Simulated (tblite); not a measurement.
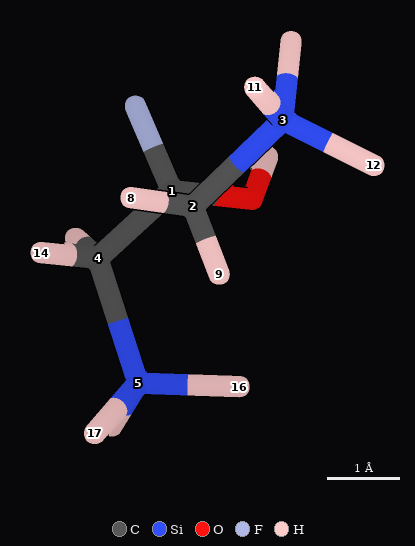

The starting structure (stick view, seen at an oblique angle; atoms are numbered from 1 in the order of the input). Bond lengths as drawn: C–C 1.46 to 1.47 Å, C–F 1.29 Å, C–H 1.02 to 1.05 Å, C–O 1.36 Å, C–Si 1.84 to 1.86 Å, H–O 1.01 Å and H–Si 1.40 to 1.44 Å.

# Run report: C₃H₁₁FOSi₂, geometry relaxation (part 1 of 2)

System: C₃H₁₁FOSi₂, SMILES OC(F)(C[SiH3])C[SiH3].
Method: GFN2-xTB geometry optimisation, gas phase (tblite 0.8.0).

The input
```
{"job": {"kind": "relax", "xc": "GFN2-xTB", "basis": "xTB"}, "charge": 0, "multiplicity": 1}
C      0.247808    -0.172053     1.634663
C      0.499491    -0.740519     0.313418
Si     1.339294     0.482450    -0.805246
C     -0.368411    -1.194719     2.492632
Si    -2.073327    -1.660418     1.988126
O     -0.543365     0.933379     1.543634
F      1.380424     0.127934     2.180315
H      1.129940    -1.572991     0.396939
H     -0.385677    -1.021756    -0.116890
H      1.896733     1.534686    -0.064629
H      2.372182    -0.189118    -1.553834
H      0.386516     1.027510    -1.719697
H     -0.395645    -0.817918     3.474303
H      0.229388    -2.033003     2.462061
H     -2.934049    -1.644870     3.120455
H     -2.556645    -0.732393     1.023931
H     -2.043413    -2.968614     1.419273
H     -0.419791     1.762654     2.099026
```

The first line tells a small driver script what to run in tblite; the rest is the geometry in Å.

Hardware: 1 CPU thread, shared host.

Command:
```bash
OMP_NUM_THREADS=1 python <driver script> task.json out
```

Log
```
step      E/eV     max force
  0    -660.15784    4.473
  1    -660.72834    1.237
  2    -660.94948    0.708
  3    -661.04226    0.743
  4    -661.08088    0.667
  5    -661.12139    0.335
  6    -661.14030    0.280
  7    -661.15357    0.240
  8    -661.16509    0.243
  9    -661.17345    0.204
 10    -661.17886    0.208
 11    -661.18338    0.186
 12    -661.18854    0.252
 13    -661.19485    0.244
 14    -661.20179    0.224
 15    -661.20868    0.205
 16    -661.21537    0.194
 17    -661.22178    0.225
 18    -661.22758    0.210
 19    -661.23253    0.175
 20    -661.23656    0.142
 21    -661.23958    0.139
 22    -661.24190    0.137
 23    -661.24397    0.109
 24    -661.24578    0.110
 25    -661.24682    0.210
 26    -661.24810    0.084
 27    -661.24884    0.070
 28    -661.24961    0.064
 29    -661.25015    0.079
 30    -661.25083    0.060
 31    -661.25135    0.051
 32    -661.25191    0.059
 33    -661.25259    0.065
 34    -661.25350    0.075
 35    -661.25460    0.089
 36    -661.25589    0.100
 37    -661.25743    0.103
 38    -661.25923    0.102
 39    -661.26104    0.086
 40    -661.26260    0.084
 41    -661.26402    0.086
 42    -661.26567    0.122
 43    -661.26790    0.147
 44    -661.27061    0.118
 45    -661.27309    0.113
 46    -661.27511    0.143
 47    -661.27693    0.118
 48    -661.27904    0.116
 49    -661.28114    0.104
 50    -661.28256    0.084
 51    -661.28358    0.093
 52    -661.28471    0.088
 53    -661.28558    0.067
 54    -661.28625    0.055
 55    -661.28679    0.056
 56    -661.28744    0.070
 57    -661.28817    0.091
 58    -661.28891    0.084
 59    -661.28962    0.063
 60    -661.29043    0.068
 61    -661.29138    0.074
 62    -661.29229    0.064
 63    -661.29291    0.048
 64    -661.29334    0.051
 65    -661.29372    0.056
 66    -661.29409    0.039
 67    -661.29435    0.033
 68    -661.29452    0.029
 69    -661.29466    0.043
 70    -661.29483    0.042
 71    -661.29505    0.025
 72    -661.29522    0.032
 73    -661.29532    0.028
 74    -661.29539    0.020
 75    -661.29546    0.015
 76    -661.29552    0.021
 77    -661.29560    0.032
 78    -661.29571    0.037
 79    -661.29584    0.030
 80    -661.29596    0.024
 81    -661.29606    0.027
 82    -661.29615    0.031
 83    -661.29625    0.032
 84    -661.29638    0.033
 85    -661.29651    0.027
 86    -661.29662    0.021
 87    -661.29671    0.021
 88    -661.29680    0.022
 89    -661.29689    0.019
 90    -661.29696    0.021
 91    -661.29702    0.019
 92    -661.29707    0.015
 93    -661.29711    0.014
 94    -661.29713    0.010
 95    -661.29715    0.009
 96    -661.29716    0.008
```

Trajectory as extended XYZ (Å, eV, eV/Å), 25 frames, from step=0 to step=96
```
18
Properties=species:S:1:pos:R:3:forces:R:3 step=0 energy=-660.15784
C     0.2478   -0.1721    1.6347   -1.9010  -0.3830  -0.0210
C     0.4995   -0.7405    0.3134    1.2660   0.7630  -1.1390
Si    1.3393    0.4825   -0.8052    0.0820  -0.0080  -0.8400
C    -0.3684   -1.1947    2.4926   -1.2150   0.0840   0.5750
Si   -2.0733   -1.6604    1.9881   -0.8010  -0.0210  -0.3870
O    -0.5434    0.9334    1.5436   -1.3820   2.7740  -0.4060
F     1.3804    0.1279    2.1803    3.8400   1.5100   1.7260
H     1.1299   -1.5730    0.3969    0.7760  -1.3540   0.3300
H    -0.3857   -1.0218   -0.1169   -2.1920  -0.8510  -0.9890
H     1.8967    1.5347   -0.0646    0.6310   1.0460   0.7570
H     2.3722   -0.1891   -1.5538    0.3640  -0.2670  -0.2330
H     0.3865    1.0275   -1.7197   -0.5490   0.2930  -0.4980
H    -0.3956   -0.8179    3.4743    0.1030   0.4250   1.5050
H     0.2294   -2.0330    2.4621    1.4630  -1.8530   0.2400
H    -2.9340   -1.6449    3.1205   -0.5450  -0.0250   0.7650
H    -2.5566   -0.7324    1.0239   -0.3920   0.5250  -0.5840
H    -2.0434   -2.9686    1.4193   -0.0020  -0.8100  -0.3490
H    -0.4198    1.7627    2.0990    0.4540  -1.8470  -0.4530
18
Properties=species:S:1:pos:R:3:forces:R:3 step=4 energy=-661.08088
C     0.2270   -0.1500    1.6419    0.0600  -0.2830  -0.1090
C     0.5112   -0.7462    0.2711    0.0750   0.0620   0.0230
Si    1.3633    0.5243   -0.8539   -0.0420   0.0490   0.0200
C    -0.3809   -1.2099    2.5429   -0.0120   0.1440   0.0240
Si   -2.1349   -1.6697    1.9687    0.0920   0.0510   0.0800
O    -0.5786    0.9880    1.4859    0.5050  -0.2080  -0.0290
F     1.4690    0.2026    2.2250   -0.5350   0.3040  -0.2570
H     1.1486   -1.6242    0.4133   -0.2050   0.0890  -0.0420
H    -0.4481   -1.0585   -0.1500    0.2550  -0.0470   0.0680
H     1.9307    1.5858   -0.0320    0.0880   0.0640  -0.0660
H     2.4029   -0.2080   -1.5761    0.0620   0.0530  -0.0800
H     0.3483    1.0509   -1.7578   -0.0220   0.1010  -0.1070
H    -0.3888   -0.8086    3.5564    0.0480  -0.1930   0.0970
H     0.2774   -2.0850    2.4910   -0.1060   0.2450   0.3090
H    -2.9717   -1.6485    3.1658   -0.1290  -0.0490   0.0010
H    -2.5890   -0.6977    0.9833   -0.1540  -0.0340  -0.0160
H    -2.0475   -3.0168    1.3971   -0.1020   0.0050  -0.0270
H    -0.3773    1.6918    2.1158    0.1210  -0.3520   0.1110
18
Properties=species:S:1:pos:R:3:forces:R:3 step=8 energy=-661.16509
C     0.2290   -0.1705    1.6301    0.0080   0.1500  -0.0250
C     0.5247   -0.7456    0.2633    0.0190  -0.1100   0.0180
Si    1.3635    0.5414   -0.8633   -0.0020  -0.0030   0.0070
C    -0.3882   -1.1996    2.5599    0.0380   0.0160   0.0080
Si   -2.1395   -1.6651    1.9767   -0.0540  -0.0130   0.0240
O    -0.5330    0.9765    1.4537   -0.1860   0.1230  -0.0970
F     1.4298    0.2598    2.2039    0.2110  -0.0680   0.0910
H     1.1337   -1.6315    0.4064    0.1670  -0.1110  -0.0630
H    -0.4246   -1.0723   -0.1513   -0.0270  -0.0010  -0.0930
H     1.9499    1.6019   -0.0439    0.0130  -0.0180  -0.1180
H     2.4112   -0.1949   -1.5899   -0.0650   0.1190  -0.0050
H     0.3452    1.0702   -1.7772    0.0870   0.0180   0.0340
H    -0.3821   -0.8285    3.5849   -0.0610   0.1400  -0.0150
H     0.2720   -2.0647    2.5474    0.0040  -0.0900   0.0660
H    -2.9969   -1.6581    3.1670   -0.0250  -0.0290  -0.0700
H    -2.6191   -0.7042    0.9811   -0.0450  -0.0850   0.0920
H    -2.0667   -3.0150    1.3924   -0.0550   0.1100   0.0330
H    -0.3474    1.6203    2.1471   -0.0270  -0.1470   0.1120
18
Properties=species:S:1:pos:R:3:forces:R:3 step=12 energy=-661.18854
C     0.2338   -0.1649    1.6213    0.0430  -0.1830   0.0210
C     0.5354   -0.7615    0.2621    0.0400   0.0370  -0.0540
Si    1.3598    0.5413   -0.8610    0.0100  -0.0100  -0.0080
C    -0.3848   -1.1892    2.5644   -0.0470   0.0010   0.0140
Si   -2.1408   -1.6621    1.9881    0.0350   0.0310   0.0220
O    -0.5325    0.9819    1.4378    0.1810  -0.1350   0.1110
F     1.4416    0.2634    2.2051   -0.0340  -0.0680  -0.0650
H     1.1564   -1.6478    0.3923   -0.0090   0.0630   0.0060
H    -0.4147   -1.0772   -0.1664    0.0520  -0.0390   0.0120
H     1.9602    1.6063   -0.0698    0.0320   0.0520   0.0110
H     2.4047   -0.1684   -1.5995    0.0490  -0.0060  -0.0790
H     0.3592    1.0817   -1.7778   -0.0360   0.0300  -0.0060
H    -0.3928   -0.8046    3.5862   -0.0250   0.1390  -0.0620
H     0.2664   -2.0661    2.5781   -0.0260   0.0720   0.0030
H    -3.0137   -1.6676    3.1582   -0.0510  -0.0140   0.0710
H    -2.6407   -0.7196    0.9964   -0.0530   0.0560  -0.0100
H    -2.0840   -2.9982    1.3953    0.0000  -0.0650  -0.0190
H    -0.3518    1.5728    2.1778   -0.1610   0.0390   0.0330
18
Properties=species:S:1:pos:R:3:forces:R:3 step=16 energy=-661.21537
C     0.2569   -0.1932    1.6152   -0.0650   0.0960  -0.0180
C     0.5569   -0.7782    0.2493    0.0230   0.1000   0.0070
Si    1.3649    0.5461   -0.8654    0.0790   0.0840  -0.0890
C    -0.3891   -1.1768    2.5747   -0.1010  -0.0280  -0.0380
Si   -2.1480   -1.6555    2.0059   -0.1410  -0.0530  -0.0580
O    -0.4942    0.9596    1.4440   -0.0400   0.1310  -0.1110
F     1.4649    0.2321    2.1948    0.1230  -0.1480   0.0150
H     1.1927   -1.6546    0.3739   -0.0320   0.0440  -0.0010
H    -0.3892   -1.0976   -0.1862    0.0570  -0.0580   0.0550
H     1.9824    1.6259   -0.1015   -0.0150  -0.0330   0.0440
H     2.4096   -0.1348   -1.6380   -0.0050  -0.0270  -0.0210
H     0.3661    1.1050   -1.7777   -0.0460  -0.0250   0.0460
H    -0.4170   -0.7219    3.5687    0.0410  -0.0580  -0.0380
H     0.2535   -2.0555    2.6219   -0.0130  -0.0020   0.1530
H    -3.0473   -1.6841    3.1672    0.1130   0.0100  -0.0180
H    -2.6843   -0.7215    1.0165    0.0410   0.0300   0.0570
H    -2.1049   -2.9921    1.3958    0.0470   0.0470   0.0440
H    -0.4126    1.5172    2.2293   -0.0670  -0.1080  -0.0270
18
Properties=species:S:1:pos:R:3:forces:R:3 step=20 energy=-661.23656
C     0.2650   -0.2014    1.6047    0.0380  -0.0070  -0.0520
C     0.5773   -0.7704    0.2370   -0.0170  -0.0550  -0.0380
Si    1.3821    0.5622   -0.8836   -0.0590  -0.0560   0.0530
C    -0.4091   -1.1688    2.5712    0.0640   0.0850  -0.0390
Si   -2.1718   -1.6574    2.0089    0.1330   0.0470   0.0110
O    -0.4612    0.9642    1.4315    0.0980   0.0320  -0.0240
F     1.4979    0.1706    2.1887   -0.1030  -0.0130   0.0410
H     1.2154   -1.6437    0.3624    0.0850   0.0420   0.0310
H    -0.3580   -1.1239   -0.1902   -0.0520   0.0310  -0.0610
H     1.9973    1.6353   -0.1115    0.0130  -0.0230   0.0430
H     2.4145   -0.1182   -1.6747   -0.0220  -0.0120  -0.0050
H     0.3573    1.1174   -1.7676   -0.0360  -0.0090   0.0130
H    -0.4309   -0.6709    3.5447   -0.0790  -0.0570   0.0240
H     0.2354   -2.0428    2.6846   -0.0720   0.0270  -0.0130
H    -3.0499   -1.6943    3.1781    0.0260   0.0010   0.0670
H    -2.7093   -0.7093    1.0405    0.0070   0.0670  -0.0160
H    -2.1086   -2.9862    1.4024    0.0210  -0.0620  -0.0310
H    -0.4818    1.4577    2.2613   -0.0460  -0.0390  -0.0060
18
Properties=species:S:1:pos:R:3:forces:R:3 step=24 energy=-661.24578
C     0.2721   -0.2031    1.5942   -0.0170  -0.0020   0.0450
C     0.5819   -0.7752    0.2277    0.0080  -0.0080   0.0440
Si    1.3807    0.5619   -0.8841   -0.0040   0.0290  -0.0130
C    -0.4132   -1.1547    2.5635   -0.0600  -0.0330   0.0440
Si   -2.1660   -1.6535    2.0083   -0.0990  -0.0340  -0.0360
O    -0.4303    0.9749    1.4197    0.0320   0.0380   0.0420
F     1.5011    0.1405    2.1951    0.0700   0.0690   0.0040
H     1.2405   -1.6309    0.3635    0.0000  -0.0300  -0.0150
H    -0.3533   -1.1299   -0.2022    0.0330  -0.0230  -0.0110
H     2.0031    1.6291   -0.1060   -0.0030  -0.0530   0.0130
H     2.4088   -0.1144   -1.6884   -0.0470   0.0060   0.0140
H     0.3462    1.1181   -1.7573   -0.0180  -0.0020   0.0170
H    -0.4517   -0.6588    3.5367   -0.0280   0.0450   0.0140
H     0.2164   -2.0332    2.7038    0.0310  -0.0030  -0.0700
H    -3.0363   -1.6970    3.1907    0.0750   0.0010  -0.0300
H    -2.7127   -0.6923    1.0514    0.0280  -0.0040   0.0240
H    -2.1033   -2.9892    1.4021    0.0080   0.0600   0.0000
H    -0.5226    1.4280    2.2697   -0.0090  -0.0570  -0.0880
18
Properties=species:S:1:pos:R:3:forces:R:3 step=28 energy=-661.24961
C     0.2737   -0.2030    1.5968    0.0210  -0.0070  -0.0070
C     0.5843   -0.7775    0.2309    0.0320  -0.0040   0.0010
Si    1.3771    0.5630   -0.8833   -0.0240  -0.0150   0.0200
C    -0.4198   -1.1522    2.5646    0.0210   0.0240  -0.0150
Si   -2.1715   -1.6546    2.0032    0.0540   0.0340   0.0050
O    -0.4160    0.9794    1.4139   -0.0150  -0.0100   0.0080
F     1.5077    0.1395    2.1983   -0.0160   0.0050  -0.0030
H     1.2475   -1.6304    0.3630   -0.0120  -0.0240   0.0010
H    -0.3474   -1.1345   -0.2059    0.0350  -0.0220   0.0360
H     2.0046    1.6192   -0.0992    0.0130  -0.0090   0.0200
H     2.4000   -0.1145   -1.6905   -0.0280  -0.0020  -0.0100
H     0.3382    1.1176   -1.7513   -0.0200   0.0090   0.0150
H    -0.4630   -0.6521    3.5366   -0.0050  -0.0110  -0.0090
H     0.2139   -2.0303    2.6972   -0.0090   0.0270  -0.0090
H    -3.0218   -1.6976    3.1938   -0.0130  -0.0110   0.0250
H    -2.7090   -0.6844    1.0553   -0.0140   0.0210  -0.0190
H    -2.0994   -2.9855    1.3993   -0.0080  -0.0100  -0.0420
H    -0.5374    1.4182    2.2657   -0.0130   0.0060  -0.0180
18
Properties=species:S:1:pos:R:3:forces:R:3 step=32 energy=-661.25191
C     0.2800   -0.2013    1.5969   -0.0060  -0.0030  -0.0070
C     0.5937   -0.7822    0.2356   -0.0070  -0.0260  -0.0150
Si    1.3694    0.5624   -0.8787    0.0250   0.0160  -0.0180
C    -0.4203   -1.1441    2.5618   -0.0040  -0.0220   0.0010
Si   -2.1683   -1.6494    1.9988   -0.0290  -0.0050  -0.0110
O    -0.4077    0.9811    1.4066   -0.0080  -0.0110  -0.0060
F     1.5118    0.1394    2.2015    0.0010   0.0200   0.0130
H     1.2534   -1.6375    0.3634    0.0430  -0.0030   0.0400
H    -0.3341   -1.1456   -0.2002   -0.0440  -0.0170   0.0160
H     2.0092    1.6070   -0.0886    0.0040   0.0000   0.0030
H     2.3837   -0.1145   -1.6960   -0.0130  -0.0030  -0.0280
H     0.3256    1.1199   -1.7404   -0.0090   0.0090   0.0380
H    -0.4735   -0.6476    3.5346    0.0380   0.0020  -0.0050
H     0.2107   -2.0228    2.6917    0.0170  -0.0100   0.0370
H    -3.0098   -1.7013    3.1999    0.0110  -0.0080  -0.0400
H    -2.7093   -0.6729    1.0558   -0.0060  -0.0100   0.0130
H    -2.0983   -2.9803    1.3865   -0.0090   0.0510  -0.0150
H    -0.5550    1.4098    2.2593   -0.0030   0.0210  -0.0170
18
Properties=species:S:1:pos:R:3:forces:R:3 step=36 energy=-661.25589
C     0.2887   -0.2026    1.5943   -0.0140   0.0080   0.0360
C     0.6094   -0.7980    0.2388   -0.0440   0.0260   0.0680
Si    1.3647    0.5635   -0.8752   -0.0210  -0.0690   0.0360
C    -0.4176   -1.1395    2.5587    0.0250  -0.0220   0.0450
Si   -2.1665   -1.6378    1.9909    0.0130  -0.0020  -0.0030
O    -0.4053    0.9752    1.3935   -0.0040   0.0010  -0.0420
F     1.5137    0.1519    2.2075   -0.0280  -0.0160  -0.0210
H     1.2738   -1.6514    0.3789    0.0030   0.1000   0.0030
H    -0.3244   -1.1724   -0.1790    0.0390   0.0050  -0.0300
H     2.0203    1.5915   -0.0738   -0.0020  -0.0170  -0.0310
H     2.3541   -0.1138   -1.7194    0.0200   0.0030  -0.0460
H     0.3035    1.1307   -1.7084   -0.0050   0.0160   0.0430
H    -0.4699   -0.6405    3.5298    0.0010   0.0370   0.0160
H     0.2143   -2.0146    2.7020    0.0040  -0.0630   0.0000
H    -2.9978   -1.7127    3.1946   -0.0210  -0.0010  -0.0030
H    -2.7183   -0.6600    1.0582   -0.0060   0.0350   0.0090
H    -2.1046   -2.9540    1.3546    0.0110  -0.0190  -0.0300
H    -0.5767    1.4048    2.2424    0.0300  -0.0220  -0.0500
18
Properties=species:S:1:pos:R:3:forces:R:3 step=40 energy=-661.26260
C     0.2960   -0.2047    1.5987   -0.0190  -0.0290  -0.0170
C     0.6245   -0.8173    0.2586    0.0500   0.0200  -0.0640
Si    1.3515    0.5474   -0.8626    0.0110   0.0310  -0.0580
C    -0.4110   -1.1367    2.5649   -0.0340   0.0300   0.0170
Si   -2.1591   -1.6204    1.9750    0.0140  -0.0100   0.0150
O    -0.3991    0.9650    1.3602   -0.0420  -0.0420   0.0380
F     1.5114    0.1664    2.2157    0.0090   0.0000   0.0070
H     1.3142   -1.6447    0.4091    0.0130  -0.0110   0.0050
H    -0.3009   -1.2149   -0.1548    0.0480  -0.0230  -0.0320
H     2.0365    1.5539   -0.0568    0.0210  -0.0320  -0.0540
H     2.3045   -0.1121   -1.7679   -0.0370   0.0230   0.0220
H     0.2647    1.1497   -1.6369    0.0060  -0.0040   0.0340
H    -0.4667   -0.6211    3.5270   -0.0190  -0.0360   0.0560
H     0.2180   -2.0164    2.7146   -0.0560   0.0430   0.0030
H    -2.9768   -1.7309    3.1837   -0.0520  -0.0060   0.0090
H    -2.7290   -0.6257    1.0688    0.0280   0.0360   0.0400
H    -2.1076   -2.9139    1.2932    0.0350  -0.0280  -0.0150
H    -0.6097    1.3966    2.1979    0.0210   0.0390  -0.0060
```
